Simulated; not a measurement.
A ladder of methods for BF2 (SMILES F[B]F)

BF2 has 3 atoms, charge 0, and is taken as a doublet. SMILES: `F[B]F`. The shape is that of a PBE0-D4/def2-TZVP optimisation.

```xyz
3

F     0.5131   -1.0443    0.1600
B     0.2790    0.2405    0.1813
F    -0.8029    0.7389   -0.3546
```

Each level gives the energy change with the B2–F3 bond stretched from 1.306 to 1.633 Å (eV). The values are calculated.

| level | kind | program | value (eV) | less FCI/STO-3G | CPU time (all runs) |
| --- | --- | --- | --- | --- | --- |
| UHF/STO-3G | Hartree–Fock | unnamed code | 1.78 | +0.41 | 0.17 s |
| USVWN5/STO-3G | LDA | unnamed code | 1.42 | +0.05 | 0.78 s |
| UPBE/STO-3G | GGA | unnamed code | 1.19 | -0.18 | 1.4 s |
| U-r2SCAN/STO-3G | meta-GGA | unnamed code | 1.35 | -0.02 | 3.5 s |
| U-r2SCAN0/STO-3G | hybrid meta-GGA | unnamed code | 1.55 | +0.18 | 3.6 s |
| UBHLYP/STO-3G | global hybrid | unnamed code | 1.61 | +0.24 | 1.4 s |
| UPBE0/STO-3G | global hybrid | unnamed code | 1.46 | +0.09 | 1.5 s |
| U-wB97M-V/STO-3G | range-separated hybrid | unnamed code | 1.46 | +0.09 | 14 s |
| UCCSDT/STO-3G | coupled cluster or CI | unnamed code | 1.37 | 0.00 | 1.8 s |
| FCI/STO-3G | exact in the basis | unnamed code | 1.37 | 0.00 | 0.85 s |

FCI/STO-3G is exact within its basis and frozen core, so for wave-function methods in that basis the difference is their error; functionals converge differently with the basis, so for them it is only a difference. The first shape isn't each level's own minimum. The values span 1.19 to 1.78 eV. All rows use very small basis sets, so even the best lies far from the true value. Times are those of the runs behind each value, whatever else they computed, on shared processors of several kinds: orders of magnitude only.

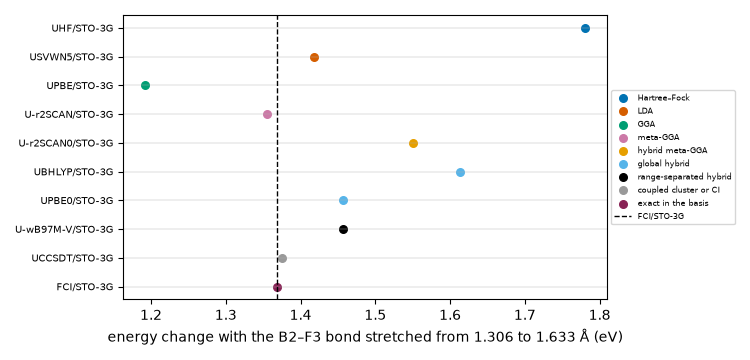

The values of the table, level by level.

Hardware used for the timed runs behind this: one thread of Intel Xeon Platinum 8488C (Sapphire Rapids). The hosts were shared, and the program was a development build.
